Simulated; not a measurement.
## Single-point calculation of ScTe

- system: ScTe (4 atoms in the cell)
- method: DFT, PBE, plane waves, PAW, no spin polarisation

The structure was built on a prototype by a generator; it need not be a known phase. Figures and captions count atoms from 1; the log counts them from 0 in places.

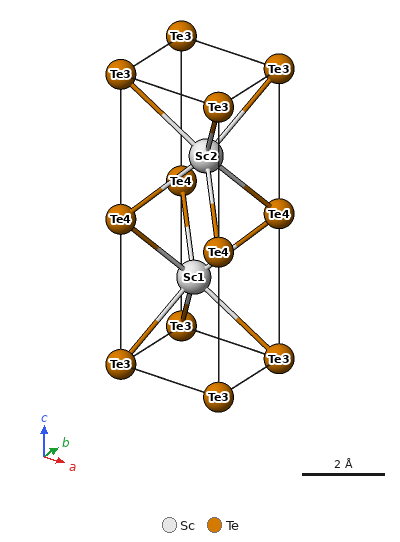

The structure as given in the input (ball-and-stick view of the cell of the calculation, seen slightly off an axis; atoms are numbered from 1 in the order of the input). An atom can appear more than once, as a periodic image. Near neighbours in the periodic cell (some may lie outside the picture): Sc has 6 Te at 2.93 Å; Te has 6 Sc at 2.93 Å.

### Input
```yaml
crystal:
  lattice:
    - [3.933322455029, 9.749756614202e-11, 0.0]
    - [-1.966661227599, 3.406357167282, 0.0]
    - [0.0, 0.0, 7.396639244798]
  atoms:
    - { symbol: Sc, position: [0.3333333333333, 0.6666666666667, 0.25] }
    - { symbol: Sc, position: [0.6666666666667, 0.3333333333333, 0.75] }
    - { symbol: Te, position: [-1.555093258794e-35, -1.294158034335e-35, -4.239067957633e-35] }
    - { symbol: Te, position: [-5.928780976636e-35, -2.783189286122e-35, 0.5] }
basis:
  ecutwfc: 420
  ecutrho_ratio: 4
kpoints:
  mp_grid: { grid: [6, 6, 4], shift: [0.5, 0.5, 0.5] }
hamiltonian:
  xc: pbe
scf:
  occupations: { method: tetrahedron_uncorrected }
output:
  forces: true
  stress: true
```

Launch command:
```bash
dft run input.yaml --threads 4 --pin off --max-ram 8192MiB --backend cpu --events-out ev --progress --plain --runs-dir out
```

### The program's output
```
Warning: crystal.symmetry: narrowed to the stabiliser of the k-point mesh — unitary ops 24 → 8; excluded 16 operations that carry a point of the 6×6×4 mesh (shift [0.5, 0.5, 0.5]) off the mesh (the run samples exactly the mesh kpoints.mp_grid names, as under crystal.symmetry.detect: false, and its converged state has the mesh's symmetry, not the crystal's; ε∞, the Born charges and the force constants of a linear response (`dielectric:` by the response, `phonons.method: dfpt`) are averaged over those of the crystal's operations that the state keeps within a tolerance, where `mesh_tensors`, `unaveraged_element` or `gamma_mean_max_change_ev_ang2` stands beside them; a row that `dielectric.field_direction` solves alone is averaged likewise, with nothing beside; a Γ-centred mesh of equal divisions is mapped onto itself by every operation and keeps the whole group, as does a half-shifted one under kpoints.further_shifts: images)
band count auto-derived: 34 (N_el = 54.0; filled up to band 27; 33 by the electrons, moments and atoms)
Engine: dft, aarch64-unknown-linux-gnu
Pseudopotentials: kind: paw
Pseudopotential: Sc, paw, valence charge 11, recommended cutoff 420 eV (normal), Sc.paw
Pseudopotential: Te, paw, valence charge 16, recommended cutoff 420 eV (normal), Te.paw
Functional definition: PBE
  parameter kappa = 0.804
  parameter beta = 0.06672455060314922
  exchange = pbe_x(kappa = kappa, mu = beta*pi^2/3)
  correlation = pbe_c(beta = beta)
Crystal: 4 atoms, lattice volume = 99.102 Å³
Basis set: ecut = 420 eV, 1933 PW (Γ), exchange–correlation on 54×54×100 points (8 copies of the dense FFT grid, shifted against one another)
Bands: 34, of which v1, the nominal top of the filled ones, is band 27 counted from 1 (26 counted from 0)
Symmetry: 8 space group operations
k-points: 24 of 144
Non-local potential: Sc, projectors of the file, l = 0: 3, l = 1: 2, l = 2: 3, l = 3: 1
Non-local potential: Te, projectors of the file, l = 0: 2, l = 1: 2, l = 2: 2, l = 3: 2
PAW form: soft (Blöchl's): semilocal exchange-correlation on the pseudo side does not see the compensation charge
PAW one-centre angular grid: Sc, 590 points (default); XC on 64 Gauss nodes
PAW one-centre angular grid: Te, 590 points (default); XC on 64 Gauss nodes
Initial density: superposition of atomic densities (neutral atoms: chi_scale 0, normalization atom), corrected by the library's trained network
Initial wavefunctions: pseudopotential atomic-orbital guess
Functional: x = pbe(κ = 0.804, μ = 0.2195149727645171), c = pbe(β = 0.06672455060314922)
SCF iter   1: F=—  HF=-18235.590968 eV  |F-HF|=—  |Δ(HF+E_count)|=         —  Δρ=3.70e-3  dr2=1.37e-2  ethr=1.77e-3  ⟨swp⟩=6.2  Hψ=3456  notcnv=0
preconditioner: auto → Kerker (q_TF=auto, 2.466 Å⁻¹)  [metal: no gap  n_scr=22 (ndim 8)  ℏωp=15.8 eV  f_vac=0.000]
SCF iter   2: F=—  HF=-18235.588557 eV  |F-HF|=—  |Δ(HF+E_count)|=   2.41e-3  Δρ=1.98e-3  dr2=4.35e-3  ethr=2.53e-5  ⟨swp⟩=3.6  Hψ=1727  notcnv=0  defer=43
SCF iter   3: F=—  HF=-18235.588274 eV  |F-HF|=—  |Δ(HF+E_count)|=   2.83e-4  Δρ=6.82e-4  dr2=8.17e-4  ethr=8.06e-6  ⟨swp⟩=2.6  Hψ=1067  notcnv=0  defer=43
SCF iter   4: F=—  HF=-18235.588128 eV  |F-HF|=—  |Δ(HF+E_count)|=   1.46e-4  Δρ=2.42e-4  dr2=1.13e-4  ethr=1.51e-6  ⟨swp⟩=3.0  Hψ=1440  notcnv=0  defer=43
SCF iter   5: F=—  HF=-18235.588109 eV  |F-HF|=—  |Δ(HF+E_count)|=   1.94e-5  Δρ=7.88e-5  dr2=5.68e-6  ethr=2.10e-7  ⟨swp⟩=2.0  Hψ=1061  notcnv=0  defer=43
SCF iter   6: F=—  HF=-18235.588111 eV  |F-HF|=—  |Δ(HF+E_count)|=   2.27e-6  Δρ=1.70e-5  dr2=2.80e-7  ethr=1.05e-8  ⟨swp⟩=2.6  Hψ=1151  notcnv=0  defer=43
SCF iter   7: F=-18235.588111 eV  HF=-18235.588111 eV  |F-HF|=5.37e-9  |Δ(HF+E_count)|=   1.79e-7  Δρ=4.98e-6  dr2=1.99e-8  ethr=1.85e-10  ⟨swp⟩=6.8  Hψ=2990  notcnv=0
SCF 1 converged in 7 iterations: F = -18235.588111 eV  dr2 = 1.99e-8
  greatest PAW one-centre occupation: 0.998 electrons in one spin orbital (limit 2), on the Te atom at site 2 (counted from 0), in its partial waves of l = 2
```

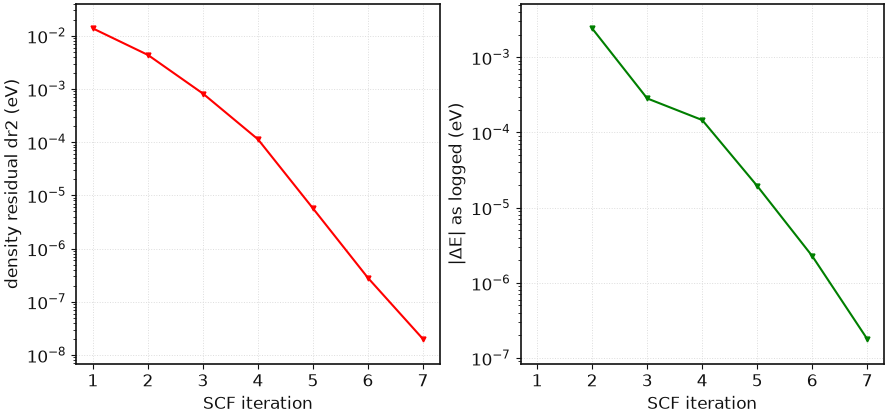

Convergence of the self-consistent field: density residual dr2 and size of the energy change against the SCF iteration. The residual falls at every step.

```
SCF converged after 7 iterations
Free energy (F): -18235.588111 eV
Harris-Foulkes:  -18235.588111 eV  (|F-HF|=5.37e-9)
Internal energy: -18235.587229 eV  (E = F + TS)
E sigma→0 (E₀):  -18235.588111 eV
Entropy (-TS):   -0.000882 eV (-0.221 meV/atom)
Fermi energy:    12.106202 eV
--- Per-component energies (eV) ---
  E_band       = -744.495890
  E_kinetic    = 890.032123
  E_local      = -3823.763264  (includes V_loc(G=0)·N_el)
  E_nonlocal   = -452.434647
  E_hartree    = 2054.662377
  E_xc         = -460.947950
  E_vxc        = -471.819649  (∫ρ·V_xc dr)
  E_paw        = -11237.981529  (= ΣΔE_a)
  E_vpaw       = -995.827811  (= ΣTr[D̂ρ^β])
  E_aug_tail   = -0.000414  (compensation charges beyond the density's cutoff)
  E_ewald      = -5205.153925
  E_smearing   = -0.000882  (= −TS)
  E_closure    = 0.000000  (closes the sum)
  Σ components = -18235.588111   (vs F -18235.588111, Δ=0.00e0)
--- Forces (eV/Å), atoms counted from 1 ---
  atom   1  Sc    -0.00116041     0.00066996     0.00000000
  atom   2  Sc     0.00116041    -0.00066996     0.00000000
  atom   3  Te    -0.00000000     0.00000000     0.00000000
  atom   4  Te    -0.00000000    -0.00000000     0.00000000
  max |Σ_I F_I| component: 1.58e-30 eV/Å
--- Stress (GPa, compression-positive) ---
        2.865346       0.049600       0.000000
        0.049600       2.922620       0.000000
        0.000000       0.000000       2.943394
  P = ⅓ Tr σ = 2.9105 GPa (29.105 kbar)
--- Band table (eV; the first three rows and the last of 24) ---
  k-point 0: bands = ["-38.3365", "-38.3353", "-25.3946", "-25.3944", "-25.3920", "-25.3912", "-25.3791", "-25.3679", "-25.3675", "-25.3666", "-25.3663", "-25.3654", "-17.0846", "-17.0538", "-16.9433", "-16.9407", "-16.9348", "-16.9327", "-1.0335", "-0.0762", "5.7838", "8.6754", "9.5104", "9.5444", "9.6543", "10.0455", "11.8483", "11.9039", "12.5205", "12.7796", "13.0474", "13.1232", "14.0602", "14.1338"]
  k-point 1: bands = ["-38.3361", "-38.3356", "-25.3937", "-25.3936", "-25.3927", "-25.3922", "-25.3758", "-25.3712", "-25.3672", "-25.3667", "-25.3663", "-25.3658", "-17.0756", "-17.0629", "-16.9420", "-16.9407", "-16.9349", "-16.9338", "-0.7984", "-0.4103", "6.6976", "8.1752", "8.8820", "9.2136", "9.6304", "9.7869", "12.2372", "12.4190", "12.6731", "12.8474", "12.9511", "12.9724", "14.0359", "14.1438"]
  k-point 2: bands = ["-38.3346", "-38.3339", "-25.3941", "-25.3937", "-25.3933", "-25.3906", "-25.3779", "-25.3676", "-25.3675", "-25.3657", "-25.3650", "-25.3638", "-17.0739", "-17.0503", "-16.9700", "-16.9641", "-16.9446", "-16.9376", "-0.5337", "0.2351", "6.3470", "7.0648", "7.9602", "9.0934", "9.2511", "9.8456", "11.3191", "12.3038", "12.8544", "13.0669", "13.1330", "13.6408", "13.7076", "14.1147"]
  k-point 23: bands = ["-38.3334", "-38.3332", "-25.3942", "-25.3938", "-25.3926", "-25.3910", "-25.3741", "-25.3699", "-25.3670", "-25.3660", "-25.3636", "-25.3633", "-17.0622", "-17.0550", "-16.9855", "-16.9828", "-16.9443", "-16.9400", "-0.0138", "0.2416", "6.3535", "6.7539", "7.4593", "8.6028", "9.0976", "9.2809", "11.4331", "11.9943", "13.2716", "13.3207", "13.4825", "13.6551", "14.0625", "14.1609"]
```

### Summary

| quantity | value |
| --- | --- |
| outcome | converged |
| space group (tolerance 0.01 Å) | P6₃/mmc (194) |
| electrons treated | 54 |
| free energy | −18235.5881 eV |
| Fermi energy | 12.106 eV |
| pressure | 2.91 GPa |
| largest force (length of the vector) | 0.001 eV/Å |
| hardware | 4 threads of Arm Neoverse V1, 24 GiB of memory available, shared host |
| wall time | 1.4 s (CPU time 5.1 s) |
| peak memory | 0.44 GiB |

### Notes

Settings chosen away from the usual ones: kpoints.mp_grid.shift = [0.5, 0.5, 0.5], scf.occupations.width = null, scf.occupations.method = "tetrahedron_uncorrected". Warnings of the run: the k-point mesh lowers the symmetry that the run can use.
